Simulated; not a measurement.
# GeH2S (SMILES [SH][GeH]): the electronic atomisation energy, rung by rung

GeH2S: 4 atoms, total charge 0, spin state singlet. As SMILES, `[SH][GeH]`. The coordinates come from a PBE0-D4/def2-TZVP relaxation.

Quantity: the electronic atomisation energy, in eV. The values are calculated. Electronic energies at fixed atoms, without zero-point motion or spin-orbit coupling.

```json
{"level": "PBE/STO-3G", "kind": "GGA", "program": "unnamed code", "value (eV)": "14.22", "less FCI/STO-3G": "+2.72", "CPU time (all runs)": "7.8 s"}
{"level": "r2SCAN0/STO-3G", "kind": "hybrid meta-GGA", "program": "unnamed code", "value (eV)": "13.51", "less FCI/STO-3G": "+2.01", "CPU time (all runs)": "18 s"}
{"level": "CAM-B3LYP/STO-3G", "kind": "range-separated hybrid", "program": "unnamed code", "value (eV)": "13.66", "less FCI/STO-3G": "+2.16", "CPU time (all runs)": "5.7 s"}
{"level": "B2PLYP/STO-3G", "kind": "double hybrid", "program": "unnamed code", "value (eV)": "12.96", "less FCI/STO-3G": "+1.46", "CPU time (all runs)": "3.8 s"}
{"level": "MP2/STO-3G", "kind": "perturbation theory", "program": "unnamed code", "value (eV)": "10.93", "less FCI/STO-3G": "-0.57", "CPU time (all runs)": "0.36 s"}
{"level": "CCSD(T)/STO-3G", "kind": "coupled cluster or CI", "program": "unnamed code", "value (eV)": "11.48", "less FCI/STO-3G": "-0.02", "CPU time (all runs)": "0.54 s"}
{"level": "CCSD/STO-3G", "kind": "coupled cluster or CI", "program": "unnamed code", "value (eV)": "11.42", "less FCI/STO-3G": "-0.08", "CPU time (all runs)": "0.53 s"}
{"level": "CCSDT(Q)/STO-3G", "kind": "coupled cluster or CI", "program": "unnamed code", "value (eV)": "11.50", "less FCI/STO-3G": "0.00", "CPU time (all runs)": "1.3 s"}
{"level": "FCI/STO-3G", "kind": "exact in the basis", "program": "unnamed code", "value (eV)": "11.50", "less FCI/STO-3G": "0.00", "CPU time (all runs)": "6.7 s"}
```

FCI/STO-3G is exact within its basis and frozen core, so for wave-function methods in that basis the difference is their error; functionals converge differently with the basis, so for them it is only a difference. All-electron rows without a relativistic Hamiltonian named are non-relativistic. The values span 10.93 to 14.22 eV. Spin contamination of the reference (⟨S²⟩ at least 0.1 too high) touches PBE/STO-3G, r2SCAN0/STO-3G, CAM-B3LYP/STO-3G. All rows use very small basis sets, so even the best lies far from the true value. In the correlated wave-function rows the outer d shell of Ge is correlated, in sets not made for it. Times are those of the runs behind each value, whatever else they computed, on shared processors: orders of magnitude only.

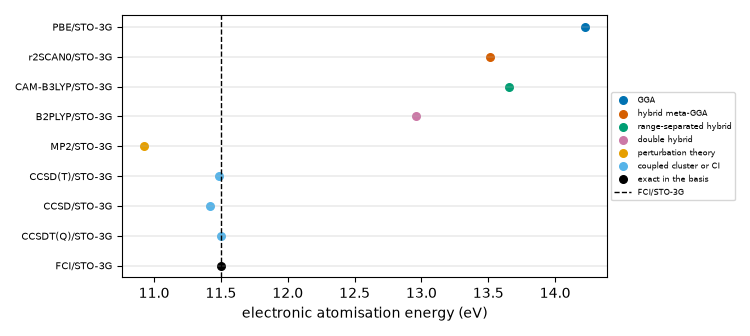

The values of the table, level by level.

Hardware used for the timed runs behind this: one thread of Arm Neoverse V1. The hosts were shared, and the program was a development build.
